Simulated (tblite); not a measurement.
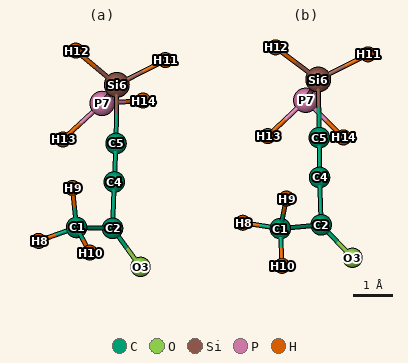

The structure of C4H7OPSi before (left) and after (right) a relaxation, at one scale.

A ball-and-stick model, seen from a free direction.

Method: GFN2-xTB geometry optimisation, gas phase (tblite). 

> What changed between the two?

H14 moves most after the best rigid fit: 1.23 Å. Largest moves by element: H 1.23 Å, O 0.31 Å, C 0.17 Å, Si 0.16 Å, P 0.16 Å. Some distances before and after: Si6–P7 2.148 → 2.245 Å, C2–O3 1.275 → 1.207 Å, C1–H10 1.124 → 1.087 Å, P7–H13 1.416 → 1.384 Å. Bond angles that change, for instance: H13–P7–H14 117.2° → 92.4°, Si6–P7–H14 118.8° → 95.3°, Si6–P7–H13 117.3° → 95.5°. Among other motions, groups turn about C1–C2 by about 35°. The energy falls by 1.314 eV in 107 geometry steps.

The GFN2-xTB geometry optimisation behind this (14 atoms in its input) took 1.2 s (wall time) on one thread of Arm Neoverse N1, with a peak memory of 0.18 GiB. The host was shared with other jobs, which can slow a run.
